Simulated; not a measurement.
Input

```
crystal:
  lattice:
    - [-6.039388, 3.966994, 2.048667]
    - [6.040145, 3.967502, -2.047318]
    - [-1.941224, -3.96844, -5.927367]
  atoms:
    - { symbol: Al, position: [0.0469819613, 0.3582711401, 0.9066013104] }
    - { symbol: Al, position: [0.0911330435, 0.6981050545, 0.8012211152] }
    - { symbol: Al, position: [0.5478355536, 0.8672944142, 0.9164695131] }
    - { symbol: Al, position: [0.1505272279, 0.0506070758, 0.7023976341] }
    - { symbol: Al, position: [0.2084052712, 0.4016797263, 0.6008841448] }
    - { symbol: Al, position: [0.2469966083, 0.7413375082, 0.489535488] }
    - { symbol: Al, position: [0.6017358558, 0.2087586189, 0.8011912463] }
    - { symbol: Al, position: [0.6497437114, 0.5500259191, 0.7010218298] }
    - { symbol: Al, position: [0.6980225255, 0.8912799799, 0.600935074] }
    - { symbol: Al, position: [0.2973967024, 0.0940271307, 0.3911438119] }
    - { symbol: Al, position: [0.3875407513, 0.7901119667, 0.1987524886] }
    - { symbol: Al, position: [0.9992060531, 0.0001277783, 0.0050463828] }
    - { symbol: Al, position: [0.7505120973, 0.2323870728, 0.4840948459] }
    - { symbol: Al, position: [0.7959176107, 0.5925404948, 0.3911817345] }
    - { symbol: Al, position: [0.8579057274, 0.9429939296, 0.3021537772] }
    - { symbol: Al, position: [0.4422623108, 0.1547863644, 0.0983280236] }
    - { symbol: Al, position: [0.5036038181, 0.5045391342, 0.0050196795] }
    - { symbol: Al, position: [0.9073475181, 0.3099387204, 0.1987212349] }
    - { symbol: Mo, position: [0.3545778422, 0.4447844146, 0.3005594785] }
    - { symbol: Os, position: [0.9363880142, 0.6541746113, 0.0919157167] }
basis:
  ecutwfc: 420
kpoints:
  mp_grid: { grid: [6, 6, 6] }
hamiltonian:
  xc: pbe
scf:
  occupations: { method: gaussian, width: 0.1 }
  n_extra_bands: 10
output:
  forces: true
  stress: true
  eigenvalues: true
  populations: true
  dos:
    method: { smearing: { sigma: 0.1, scheme: gaussian } }
    projected: true
    de: 0.02
  write_density: true
  write_potential: true
  elf: true
  volumetric_format: npy
```

Command:

```sh
dft run input.yaml --threads 4 --pin off --max-ram 9216MiB --backend cpu --events-out ev --progress --plain --runs-dir out
```

Below, planes, directions and counts refer to the conventional cell (a = 12.47 Å, b = 7.93 Å, c = 8.87 Å, α = 89.98°, β = 134.05°, γ = 90.02°).

Space group Cm (the run itself found P1); a generated structure, not necessarily the stable one; computed without spin polarisation.

Level of theory: DFT PBE, scalar-relativistic, plane waves, PAW.

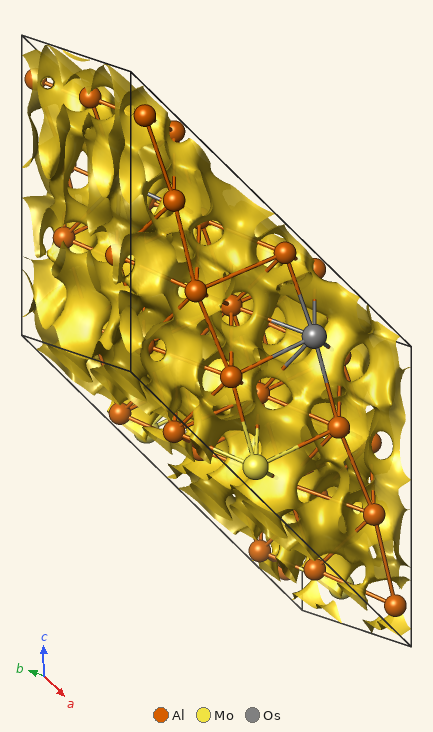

Al₁₈MoOs. Isosurface of the ELF at 0.55 (yellow), seen slightly off an axis. Core shells and regions of very low density are left out. Sticks mark near contacts.

Core electrons are frozen (PAW), and the valence fields are smoothed inside the atomic spheres.

Describe the localisation domains.

Answer. The ELF exceeds this value in one network that runs through the whole crystal, counted in one cell of 40 atoms. Regions shared between cells count once.

Values along some short contacts:
Al–Os (2.69 Å): the ELF is about 0.45 at the midpoint. Al–Al (2.70 Å): the ELF reaches about 0.60 near the midpoint.

The PBE single point behind this (20 atoms in its input) took 30 s of wall time on 4 threads of Intel Xeon 6975P-C (Granite Rapids), with a peak memory of 1.6 GiB. The host was shared with other jobs. The program was a development build.
